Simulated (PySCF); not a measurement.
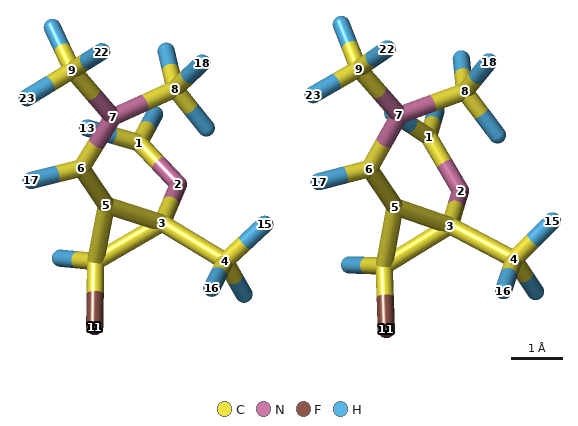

Two geometries of C8H13FN2, drawn at one scale. One is the start of a relaxation, the other its converged end. A stick model, seen from a free direction.

Computed with PBE0-D3(BJ)/def2-SVP geometry optimisation, gas phase in PySCF 2.14.0, density-fitted response routines. 

Question: Which geometry has the lower energy?

Answer: The right one is the relaxed one. The start comes from GFN2-xTB. Its atoms were then displaced at random by about 0.01 Å. Over 12 geometry steps the energy falls by 8.10 kcal/mol. The largest move after the best rigid fit is that of an H atom, 0.60 Å. By element the largest moves are H 0.60 Å, N 0.23 Å, C 0.17 Å, F 0.13 Å. Among the contacts that change: C–H 1.038 → 1.101 Å, C–N 1.226 → 1.264 Å, C–H 1.143 → 1.108 Å, C–H 1.074 → 1.102 Å. Bond angles that change, for instance: H–C–H 114.5° → 117.6°, N–C–H 126.1° → 123.2°, C–C–H 120.0° → 117.2°. Among other motions, torsion angles change about C–N by about 25°.

Cost: the PBE0-D3(BJ)/def2-SVP geometry optimisation behind this (24 atoms in its input) took 1.9 min on 2 threads of AMD EPYC 9R45, with a peak memory of 1.4 GiB. The host was shared with other jobs, which can slow a run.
